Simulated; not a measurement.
# Ligand exchange: SiH3I + C3H8S → SiH3(SH) + C3H7I

Species: SiH3I `[SiH3]I`, singlet; C3H8S (2-propanethiol) `CC(C)S`, singlet; SiH3(SH) (sulfanylsilane), singlet; C3H7I (2-iodopropane) `CC(C)I`, singlet. The partners trade I for SH: Si–I and C–SH bonds give way to Si–SH and C–I.

Shapes, held fixed at every level: PBE0-D4/def2-TZVP. Flexible molecules stand in one conformer, not always the lowest. Programs: an electronic-structure code. The zero-point and thermal change to 298 K, harmonic and unscaled (PBE0-D4/def2-TZVP), is -1.1 kJ/mol.

```tsv
level	kind	ΔH(298 K) (kJ/mol)	less CCSD(T)/def2-TZVPP
HF/def2-TZVPP	Hartree–Fock	+24.7	+11.8
BHLYP-D4/def2-TZVPP	global hybrid	+19.3	+6.4
PBE0-D4/def2-TZVPP	global hybrid	+19.3	+6.4
r2SCAN0-D4/def2-TZVPP	global hybrid	+19.9	+7.0
MP2/def2-SVP	perturbation theory	+24.6	+11.7
CCSD(T)/def2-SVP	coupled cluster or CI	+24.4	+11.5
CCSD/def2-TZVPP	coupled cluster or CI	+15.1	+2.2
CCSD(T)/def2-TZVPP	coupled cluster or CI	+12.9	0.0
```

The highest level, CCSD(T)/def2-TZVPP, gives ΔH(298 K) = +12.9 kJ/mol; the levels span +12.9 to +24.7. The column of differences is taken from that level and isn't an error. No measured value is set beside it here. For atoms past krypton def2 sets carry core potentials with scalar relativity. Outer-core shells of I are correlated, in sets that cover them unevenly.

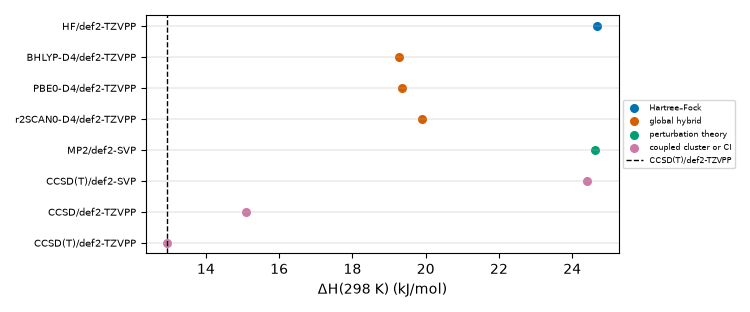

The values of the table, level by level.

Timing: 24 timed runs behind this (inputs of 5 to 12 atoms) needed 0.45 s to 2.6 min of wall time each (median 3 s), on 2 to 4 threads of Arm Neoverse V2 (where recorded). Among them: CCSD(T)/def2-SVP single point (4 runs), 0.45 to 5.5 s each; PBE0-D4/def2-TZVP vibrational analysis (4 runs), 28 s to 2 min each. This isn't a like-for-like benchmark. Some hosts were shared with other jobs. The program was a development build.
